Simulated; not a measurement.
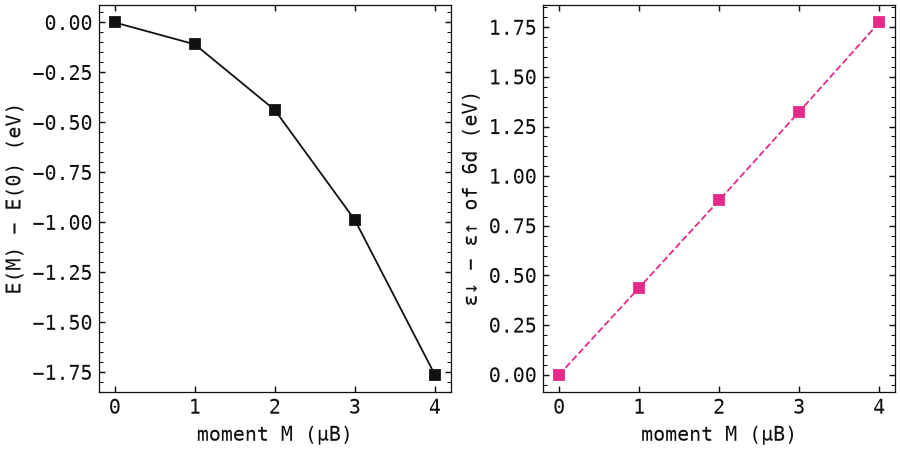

For Sg in [Rn] 5f14 6d4 7s2, the spin moment of the 6d shell is fixed at a series of values. All numbers are computed, not measured: scalar-relativistic Kohn-Sham, LDA (Slater exchange, Perdew-Wang correlation), spin-polarised, spherical densities, point nucleus (the in-house radial solver). The plot shows the energy and the exchange splitting.

Describe both curves.

Answer. The energy falls with the moment, to −1.76 eV at M = 4 μB, the largest moment run, in line with Hund's first rule (at fractional spins the functional's fractional-spin error adds to the fall). A fit E = −I M²/4 gives an exchange integral I of about 0.44 eV, and the exchange splitting grows nearly in proportion to M, to 1.77 eV (0.44 eV per μB).

Cost: 5 timed runs behind this took 0.63 to 0.74 s of wall time each (median 0.65 s), on one thread (processor not recorded).
